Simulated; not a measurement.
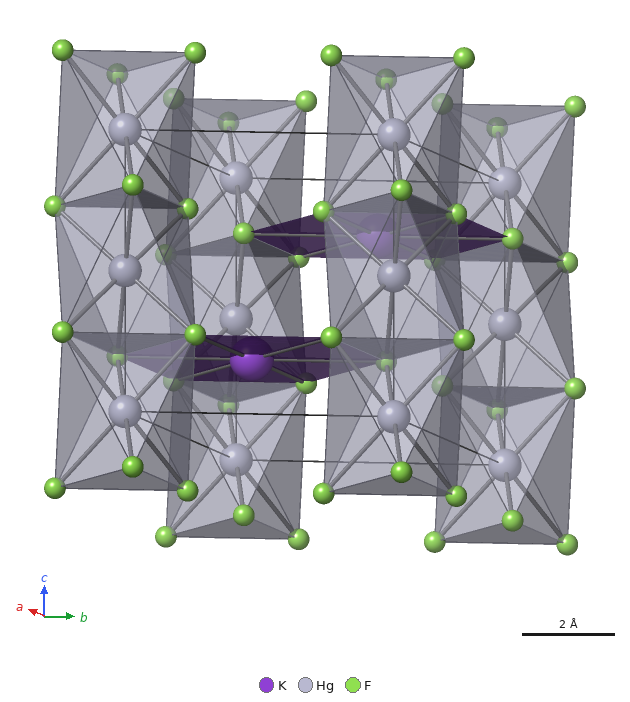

**Figure 1.** The starting structure (polyhedral view of the cell of the calculation, seen at an oblique angle; polyhedra are completed across the faces of the cell).

## KHgF3: geometry relaxation (part 1 of 2)

The run: geometry relaxation of KHgF3 (P6₃/mmc, 10 atoms in the cell). Method and program: DFT, r2SCAN+rVV10, plane waves, PAW, no spin polarisation.

The structure was built on a prototype by a generator; it need not be a known phase. The geometry comes from this level: PBEsol.

### The input
```yaml
crystal:
  lattice:
    - [5.8945804523, 2.7e-09, 0.0]
    - [-2.9472902285, 5.104856415, 0.0]
    - [0.0, 0.0, 6.2756293218]
  atoms:
    - { symbol: K, position: [0.6666666667, 0.3333333333, 0.25] }
    - { symbol: K, position: [0.3333333333, 0.6666666667, 0.75] }
    - { symbol: Hg, position: [0.0, 0.0, 0.5] }
    - { symbol: Hg, position: [0.0, 0.0, 0.0] }
    - { symbol: F, position: [0.3289522611, 0.1644761306, 0.75] }
    - { symbol: F, position: [0.6710477389, 0.8355238694, 0.25] }
    - { symbol: F, position: [0.8355238694, 0.1644761306, 0.75] }
    - { symbol: F, position: [0.1644761306, 0.8355238694, 0.25] }
    - { symbol: F, position: [0.8355238694, 0.6710477389, 0.75] }
    - { symbol: F, position: [0.1644761306, 0.3289522611, 0.25] }
kpoints:
  mp_grid: { grid: [6, 6, 4] }
hamiltonian:
  xc: r2scan
  dispersion: rvv10
scf:
  occupations: { method: fermi_dirac, width: 0.03 }
relax:
  f_tol: 0.01
  cell: {}
  max_steps: 120
```

Launch command:
```bash
dft run input.yaml --threads 4 --pin off --max-ram 4608MiB --backend cpu --events-out ev --progress --plain --runs-dir out
```

### The program's output
```
Engine: dft, aarch64-unknown-linux-gnu
Pseudopotentials: kind: paw
Pseudopotential: K, paw, valence charge 9, recommended cutoff 500 eV (meta_gga), K.paw
Pseudopotential: Hg, paw, valence charge 20, recommended cutoff 500 eV (meta_gga), Hg.paw
Pseudopotential: F, paw, valence charge 7, recommended cutoff 500 eV (meta_gga), F.paw
Functional definition: r2SCAN+rVV10
  parameter k0 = 0.174
  parameter k1 = 0.065
  parameter a1 = 4.9479
  exchange = r2scan_x(k0 = k0, k1 = k1, a1 = a1)
  correlation = r2scan_c + rvv10(11.95, 0.0093)
Crystal: 10 atoms, lattice volume = 188.840 Å³
Basis set: ecut = 500 eV, 4799 PW (Γ), exchange–correlation on 200×200×216 points (64 copies of the dense FFT grid, shifted against one another)
Bands: 60, of which v1, the nominal top of the filled ones, is band 50 counted from 1 (49 counted from 0)
Symmetry: 24 space group operations
Space group: P63/mmc (ITA 194), of the structure as read, at distance tolerance 5.7e-5 Å
k-points: 21 of 144
Non-local potential: K, projectors of the file, l = 0: 3, l = 1: 2, l = 2: 2
Non-local potential: Hg, projectors of the file, l = 0: 3, l = 1: 2, l = 2: 2, l = 3: 1
Non-local potential: F, projectors of the file, l = 0: 2, l = 1: 2, l = 2: 1
PAW form: soft (Blöchl's): semilocal exchange-correlation on the pseudo side does not see the compensation charge
rVV10 density: all electrons in the spheres
PAW frozen core: K, regenerated for the run's functional (the file was generated under x = pbe(κ = 0.804, μ = 0.2195149727645171), c = pbe(β = 0.06672455060314922))
PAW frozen core: Hg, regenerated for the run's functional (the file was generated under x = pbe(κ = 0.804, μ = 0.2195149727645171), c = pbe(β = 0.06672455060314922))
PAW frozen core: F, regenerated for the run's functional (the file was generated under x = pbe(κ = 0.804, μ = 0.2195149727645171), c = pbe(β = 0.06672455060314922))
PAW one-centre angular grid: K, 302 points (default); XC on 160 Gauss nodes
PAW one-centre angular grid: Hg, 590 points (default); XC on 160 Gauss nodes
PAW one-centre angular grid: F, 302 points (default); XC on 160 Gauss nodes
Initial density: superposition of atomic densities (neutral atoms: chi_scale 0, normalization atom), corrected by the library's trained network
Initial wavefunctions: pseudopotential atomic-orbital guess
Functional: x = r2scan, c = r2scan + rvv10(b = 11.95, C = 0.0093); τ floored in thin density (d = 2e-4 eV/Å³)
SCF iter   1: F=—  HF=-35591.817089 eV  |F-HF|=—  |Δ(HF+E_count)|=         —  Δρ=8.74e-3  dr2=1.03e-1  dr2_τ=2.42e-1  ethr=1.77e-3  ⟨swp⟩=6.8  Hψ=4890  notcnv=0  defer=18
preconditioner: auto → Resta (q_TF=auto, 2.454 Å⁻¹)  ε∞=3.5  [insulator: Δε(μ)=2.725 eV  Ē_g=15.185 eV  σ=0.030 eV  W_gap=1.00  n_scr=52 (ndim 8)  ℏωp=24.2 eV  f_vac=0.231  D(μ)=0.00/eV (n_scr^D=0)  ε∞_Penn≈3.5]
SCF iter   2: F=—  HF=-35591.957607 eV  |F-HF|=—  |Δ(HF+E_count)|=   1.41e-1  Δρ=4.23e-3  dr2=1.39e-2  dr2_τ=3.91e-3  ethr=1.03e-4  ⟨swp⟩=3.1  Hψ=2545  notcnv=0  defer=68
SCF iter   3: F=—  HF=-35591.957676 eV  |F-HF|=—  |Δ(HF+E_count)|=   6.92e-5  Δρ=1.47e-3  dr2=3.16e-3  dr2_τ=4.12e-4  ethr=1.39e-5  ⟨swp⟩=3.0  Hψ=2384  notcnv=0  defer=47
automatic band count: iteration 3 solves 59 bands in place of 60: the levels show a gap, and the empty bands left out lie too high to hold charge; the band table lists the bands solved (type scf.n_extra_bands for more)
SCF iter   4: F=—  HF=-35591.957236 eV  |F-HF|=—  |Δ(HF+E_count)|=   4.40e-4  Δρ=3.22e-4  dr2=1.32e-4  dr2_τ=2.90e-5  ethr=3.16e-6  ⟨swp⟩=2.0  Hψ=1542  notcnv=0  defer=47
SCF iter   5: F=—  HF=-35591.957287 eV  |F-HF|=—  |Δ(HF+E_count)|=   5.10e-5  Δρ=8.83e-5  dr2=1.71e-5  dr2_τ=1.85e-6  ethr=1.32e-7  ⟨swp⟩=2.5  Hψ=1908  notcnv=0  defer=47
SCF iter   6: F=—  HF=-35591.957267 eV  |F-HF|=—  |Δ(HF+E_count)|=   1.99e-5  Δρ=1.73e-5  dr2=7.31e-7  dr2_τ=9.51e-8  ethr=1.71e-8  ⟨swp⟩=2.1  Hψ=1952  notcnv=0  defer=47
SCF iter   7: F=-35591.957268 eV  HF=-35591.957268 eV  |F-HF|=1.96e-8  |Δ(HF+E_count)|=   5.44e-7  Δρ=3.77e-6  dr2=2.53e-8  dr2_τ=2.94e-9  ethr=1.00e-10  ⟨swp⟩=4.0  Hψ=4289  notcnv=0
SCF 1 converged in 7 iterations: F = -35591.957268 eV  dr2 = 2.53e-8
  greatest PAW one-centre occupation: 1.002 electrons in one spin orbital (limit 2), on the Hg atom at site 3 (counted from 0), in its partial waves of l = 1
relax step   1: F+E_penalty+E_count = -35591.95726778 eV  Δ(F+E_penalty+E_count) = +0.000e0 eV  max|allowed force component| = 2.494e-2 eV/Å  Δτ_max = 0.0000 Å  P = -0.907 GPa  Ω = 188.840 Å³  (7 SCF iters, dr2 threshold 1.00e-7 eV, accepted)
Crystal: 10 atoms, lattice volume = 179.448 Å³
Basis set: ecut = 500 eV, 4547 PW (Γ), exchange–correlation on 200×200×216 points (64 copies of the dense FFT grid, shifted against one another)
rVV10 density: all electrons in the spheres
Initial density: handed on by an earlier stage of this run
Initial wavefunctions: those handed on with the density
iter 1 solved again at ethr=1.61e-4 eV; its pass at ethr=3.10e-3 eV (dr2=1.61e-1 eV) is discarded
SCF iter   1: F=—  HF=-35592.458231 eV  |F-HF|=—  |Δ(HF+E_count)|=         —  Δρ=1.00e-2  dr2=1.61e-1  dr2_τ=9.88e-1  ethr=1.61e-4  ⟨swp⟩=2.8  Hψ=5401  notcnv=0
automatic band count: iteration 1 solves 58 bands in place of 60: the levels show a gap, and the empty bands left out lie too high to hold charge; the band table lists the bands solved (type scf.n_extra_bands for more)
preconditioner: auto → Resta (q_TF=auto, 2.475 Å⁻¹)  ε∞=3.9  [insulator: Δε(μ)=2.360 eV  Ē_g=14.596 eV  σ=0.030 eV  W_gap=1.00  n_scr=52 (ndim 8)  ℏωp=24.8 eV  f_vac=0.204  D(μ)=0.00/eV (n_scr^D=0)  ε∞_Penn≈3.9]
SCF iter   2: F=—  HF=-35591.994061 eV  |F-HF|=—  |Δ(HF+E_count)|=   4.64e-1  Δρ=4.11e-3  dr2=1.87e-2  dr2_τ=4.28e-3  ethr=1.61e-4  ⟨swp⟩=4.0  Hψ=2463  notcnv=0
SCF iter   3: F=—  HF=-35591.990431 eV  |F-HF|=—  |Δ(HF+E_count)|=   3.63e-3  Δρ=1.81e-3  dr2=4.74e-3  dr2_τ=4.81e-4  ethr=1.87e-5  ⟨swp⟩=2.2  Hψ=1942  notcnv=0  defer=52
SCF iter   4: F=—  HF=-35591.989432 eV  |F-HF|=—  |Δ(HF+E_count)|=   9.99e-4  Δρ=3.39e-4  dr2=2.33e-4  dr2_τ=1.35e-5  ethr=4.74e-6  ⟨swp⟩=2.3  Hψ=1793  notcnv=0  defer=52
SCF iter   5: F=—  HF=-35591.989436 eV  |F-HF|=—  |Δ(HF+E_count)|=   3.97e-6  Δρ=9.60e-5  dr2=1.53e-5  dr2_τ=8.60e-7  ethr=2.33e-7  ⟨swp⟩=2.5  Hψ=2139  notcnv=0  defer=52
SCF iter   6: F=—  HF=-35591.989442 eV  |F-HF|=—  |Δ(HF+E_count)|=   5.85e-6  Δρ=3.31e-5  dr2=1.87e-6  dr2_τ=3.16e-7  ethr=1.53e-8  ⟨swp⟩=2.0  Hψ=2174  notcnv=0  defer=52
SCF iter   7: F=-35591.989442 eV  HF=-35591.989442 eV  |F-HF|=3.38e-8  |Δ(HF+E_count)|=   2.37e-7  Δρ=6.22e-6  dr2=5.25e-8  dr2_τ=1.27e-8  ethr=1.00e-9  ⟨swp⟩=4.0  Hψ=3868  notcnv=0
SCF 2 converged in 7 iterations: F = -35591.989442 eV  dr2 = 5.25e-8
relax step   2: F+E_penalty+E_count = -35591.98944167 eV  Δ(F+E_penalty+E_count) = -3.217e-2 eV  max|allowed force component| = 5.220e-2 eV/Å  Δτ_max = 0.0467 Å  P = -0.045 GPa  Ω = 179.448 Å³  energy of the carried Pulay correction = +5.717e-3 eV  (7 SCF iters, dr2 threshold 1.00e-6 eV, accepted)
Crystal: 10 atoms, lattice volume = 180.629 Å³
Basis set: ecut = 500 eV, 4583 PW (Γ), exchange–correlation on 200×200×216 points (64 copies of the dense FFT grid, shifted against one another)
rVV10 density: all electrons in the spheres
iter 1 solved again at ethr=6.60e-6 eV; its pass at ethr=3.10e-3 eV (dr2=6.60e-3 eV) is discarded
SCF iter   1: F=—  HF=-35591.964007 eV  |F-HF|=—  |Δ(HF+E_count)|=         —  Δρ=2.30e-3  dr2=6.54e-3  dr2_τ=5.33e-2  ethr=6.60e-6  ⟨swp⟩=2.7  Hψ=4950  notcnv=0
automatic band count: iteration 1 solves 58 bands in place of 60: the levels show a gap, and the empty bands left out lie too high to hold charge; the band table lists the bands solved (type scf.n_extra_bands for more)
preconditioner: auto → Resta (q_TF=auto, 2.472 Å⁻¹)  ε∞=3.6  [insulator: Δε(μ)=2.557 eV  Ē_g=15.571 eV  σ=0.030 eV  W_gap=1.00  n_scr=52 (ndim 8)  ℏωp=25.3 eV  f_vac=0.212  D(μ)=0.00/eV (n_scr^D=0)  ε∞_Penn≈3.6]
SCF iter   2: F=—  HF=-35591.990044 eV  |F-HF|=—  |Δ(HF+E_count)|=   2.60e-2  Δρ=8.40e-4  dr2=7.10e-4  dr2_τ=1.30e-4  ethr=6.54e-6  ⟨swp⟩=2.9  Hψ=2283  notcnv=0
SCF iter   3: F=—  HF=-35591.989950 eV  |F-HF|=—  |Δ(HF+E_count)|=   9.44e-5  Δρ=3.51e-4  dr2=1.51e-4  dr2_τ=2.02e-5  ethr=7.10e-7  ⟨swp⟩=2.0  Hψ=1792  notcnv=0
SCF iter   4: F=—  HF=-35591.989891 eV  |F-HF|=—  |Δ(HF+E_count)|=   5.86e-5  Δρ=7.43e-5  dr2=1.01e-5  dr2_τ=6.18e-7  ethr=1.51e-7  ⟨swp⟩=2.0  Hψ=1603  notcnv=0
SCF iter   5: F=—  HF=-35591.989892 eV  |F-HF|=—  |Δ(HF+E_count)|=   2.33e-7  Δρ=2.58e-5  dr2=9.96e-7  dr2_τ=1.58e-7  ethr=1.01e-8  ⟨swp⟩=2.1  Hψ=1929  notcnv=0
SCF iter   6: F=-35591.989892 eV  HF=-35591.989892 eV  |F-HF|=4.42e-8  |Δ(HF+E_count)|=   2.84e-7  Δρ=7.02e-6  dr2=1.08e-7  dr2_τ=1.60e-8  ethr=1.70e-10  ⟨swp⟩=4.0  Hψ=4013  notcnv=0
SCF 3 converged in 6 iterations: F = -35591.989892 eV  dr2 = 1.08e-7
relax step   3: F+E_penalty+E_count = -35591.98989203 eV  Δ(F+E_penalty+E_count) = -4.504e-4 eV  max|allowed force component| = 2.394e-2 eV/Å  Δτ_max = 0.0121 Å  P = +0.099 GPa  Ω = 180.629 Å³  energy of the carried Pulay correction = +4.971e-3 eV  (6 SCF iters, dr2 threshold 1.70e-7 eV, accepted)
Crystal: 10 atoms, lattice volume = 180.614 Å³
rVV10 density: all electrons in the spheres
iter 1 solved again at ethr=1.29e-7 eV; its pass at ethr=3.10e-3 eV (dr2=1.29e-4 eV) is discarded
SCF iter   1: F=—  HF=-35591.989682 eV  |F-HF|=—  |Δ(HF+E_count)|=         —  Δρ=3.63e-4  dr2=1.22e-4  dr2_τ=1.58e-3  ethr=1.29e-7  ⟨swp⟩=2.0  Hψ=5109  notcnv=0
automatic band count: iteration 1 solves 58 bands in place of 60: the levels show a gap, and the empty bands left out lie too high to hold charge; the band table lists the bands solved (type scf.n_extra_bands for more)
preconditioner: auto → Resta (q_TF=auto, 2.472 Å⁻¹)  ε∞=3.9  [insulator: Δε(μ)=2.534 eV  Ē_g=14.549 eV  σ=0.030 eV  W_gap=1.00  n_scr=52 (ndim 8)  ℏωp=24.7 eV  f_vac=0.210  D(μ)=0.00/eV (n_scr^D=0)  ε∞_Penn≈3.9]
SCF iter   2: F=—  HF=-35591.990125 eV  |F-HF|=—  |Δ(HF+E_count)|=   4.43e-4  Δρ=1.35e-4  dr2=1.65e-5  dr2_τ=2.46e-6  ethr=1.22e-7  ⟨swp⟩=2.0  Hψ=2130  notcnv=0
SCF iter   3: F=—  HF=-35591.990105 eV  |F-HF|=—  |Δ(HF+E_count)|=   1.98e-5  Δρ=3.81e-5  dr2=1.52e-6  dr2_τ=1.92e-7  ethr=1.65e-8  ⟨swp⟩=2.0  Hψ=1779  notcnv=0
SCF iter   4: F=-35591.990105 eV  HF=-35591.990105 eV  |F-HF|=4.66e-9  |Δ(HF+E_count)|=   1.69e-7  Δρ=7.27e-6  dr2=7.47e-8  dr2_τ=1.01e-8  ethr=8.70e-11  ⟨swp⟩=3.0  Hψ=4948  notcnv=0
SCF 4 converged in 4 iterations: F = -35591.990105 eV  dr2 = 7.47e-8
relax step   4: F+E_penalty+E_count = -35591.99010468 eV  Δ(F+E_penalty+E_count) = -2.126e-4 eV  max|allowed force component| = 1.116e-3 eV/Å  Δτ_max = 0.0021 Å  P = -0.005 GPa  Ω = 180.614 Å³  energy of the carried Pulay correction = +4.980e-3 eV  (4 SCF iters, dr2 threshold 8.70e-8 eV, accepted)
Basis set: ecut = 500 eV, 4583 PW (Γ), exchange–correlation on 192×192×216 points (64 copies of the dense FFT grid, shifted against one another)
rVV10 density: all electrons in the spheres
Initial wavefunctions: pseudopotential atomic-orbital guess (no wavefunctions were taken with the density)
iter 1 solved again at ethr=2.61e-7 eV; its pass at ethr=3.10e-3 eV (dr2=2.61e-4 eV) is discarded
SCF iter   1: F=—  HF=-35591.984733 eV  |F-HF|=—  |Δ(HF+E_count)|=         —  Δρ=1.90e-4  dr2=5.84e-6  dr2_τ=2.71e-5  ethr=2.61e-7  ⟨swp⟩=3.1  Hψ=8189  notcnv=0
preconditioner: auto → Resta (q_TF=auto, 2.472 Å⁻¹)  ε∞=3.7  [insulator: Δε(μ)=2.537 eV  Ē_g=15.145 eV  σ=0.030 eV  W_gap=1.00  n_scr=52 (ndim 8)  ℏωp=24.7 eV  f_vac=0.210  D(μ)=0.00/eV (n_scr^D=0)  ε∞_Penn≈3.7]
SCF iter   2: F=—  HF=-35591.984818 eV  |F-HF|=—  |Δ(HF+E_count)|=   8.49e-5  Δρ=9.68e-5  dr2=1.74e-6  dr2_τ=6.47e-6  ethr=5.84e-9  ⟨swp⟩=2.0  Hψ=2098  notcnv=0
SCF iter   3: F=—  HF=-35591.984814 eV  |F-HF|=—  |Δ(HF+E_count)|=   3.52e-6  Δρ=2.31e-5  dr2=3.76e-7  dr2_τ=1.41e-7  ethr=1.74e-9  ⟨swp⟩=2.0  Hψ=2100  notcnv=0
SCF iter   4: F=—  HF=-35591.984814 eV  |F-HF|=—  |Δ(HF+E_count)|=   9.39e-8  Δρ=2.45e-6  dr2=4.23e-9  dr2_τ=2.43e-9  ethr=3.76e-10  ⟨swp⟩=2.0  Hψ=2100  notcnv=0
SCF iter   5: F=—  HF=-35591.984814 eV  |F-HF|=—  |Δ(HF+E_count)|=   3.92e-9  Δρ=5.66e-7  dr2=5.49e-10  dr2_τ=1.40e-10  ethr=4.23e-12  ⟨swp⟩=2.4  Hψ=2023  notcnv=0
SCF iter   6: F=-35591.984814 eV  HF=-35591.984814 eV  |F-HF|=2.18e-11  |Δ(HF+E_count)|=  1.24e-10  Δρ=1.14e-7  dr2=3.33e-11  dr2_τ=3.40e-12  ethr=1.00e-12  ⟨swp⟩=4.0  Hψ=4156  notcnv=0
SCF 5 converged in 6 iterations: F = -35591.984814 eV  dr2 = 3.33e-11
relax step   5: F+E_penalty+E_count = -35591.98481426 eV  Δ(F+E_penalty+E_count) = +5.290e-3 eV  max|allowed force component| = 6.243e-4 eV/Å  Δτ_max = 0.0000 Å  P = +0.010 GPa  Ω = 180.614 Å³  stress off target by 3.16e-2 GPa  SCF on the basis re-selected at this cell (its energy is not comparable with the rows above)  (6 SCF iters)
```

The r2SCAN+rVV10 relaxation behind this (10 atoms in its input) took 45 s (wall time) on 4 threads of Arm Neoverse V1, with a peak memory of 1.3 GiB. The host was shared, so the time is rough. The program was a development build.
